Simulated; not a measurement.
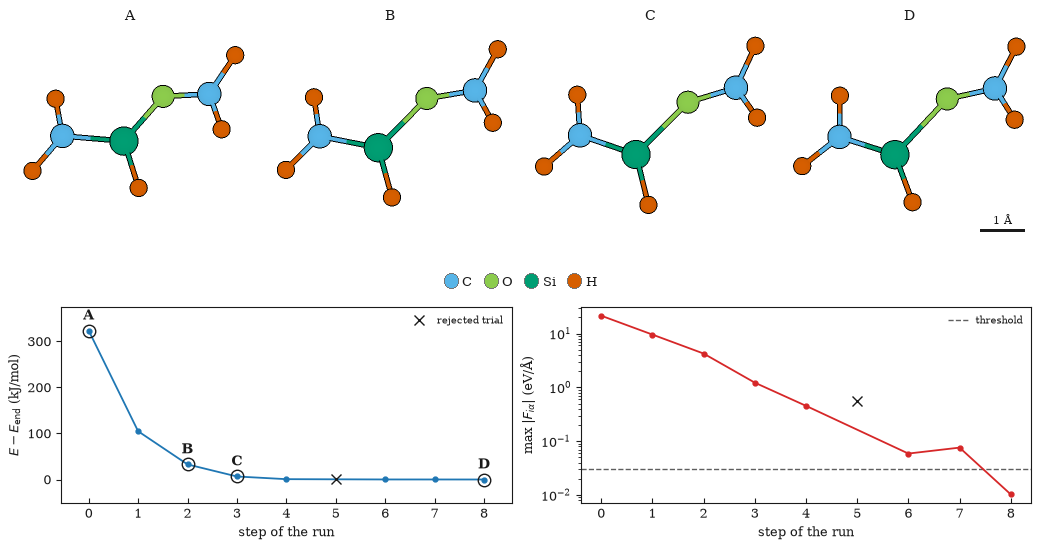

Frames of a relaxation of C2H5OSi (charge +1), marked on the history of the run. Style: ball-and-stick. Shown at a tilt.



Computed with RKS PBE-D4/def2-SVP. (force threshold 0.03 eV/Å; at most 250 steps)

> What happens along the run?

The energy falls by 323.5 kJ/mol in 7 accepted moves (8 points after the start). The largest force component goes from 21 to 0.01 eV/Å. The line search rejected the trial step at point 5 of the run, counted from 0. The largest moves after the best rigid fit, 0.38 Å, are those of Si and H atoms. Largest moves by element: Si 0.38 Å, H 0.38 Å, C 0.18 Å, O 0.15 Å. Some distances before and after: C–Si 2.336 → 2.829 Å, O–Si 1.372 → 1.763 Å, H–Si 1.420 → 1.484 Å, C–H 1.060 → 1.103 Å. Among the angles between lasting bonds that change: C–Si–H 126.4° → 139.8°, C–O–Si 125.8° → 137.9°, O–Si–C 118.6° → 110.2°. From step 0 to 2: an H atom moves most (0.31 Å), energy −290.7 kJ/mol. From step 2 to 3: an H atom moves most (0.20 Å), energy −26.2 kJ/mol. From step 3 to 8: an H atom moves most (0.12 Å), energy −6.56 kJ/mol.

Run time: the run behind this (9 atoms in its input) took 17 s (wall time) on 2 threads of Intel Xeon. Command: `dft run in.yaml --threads 2 --pin off --events-out ev --progress --plain --max-ram 4352MiB`. The host was shared, so the time is rough. The program was a development build.
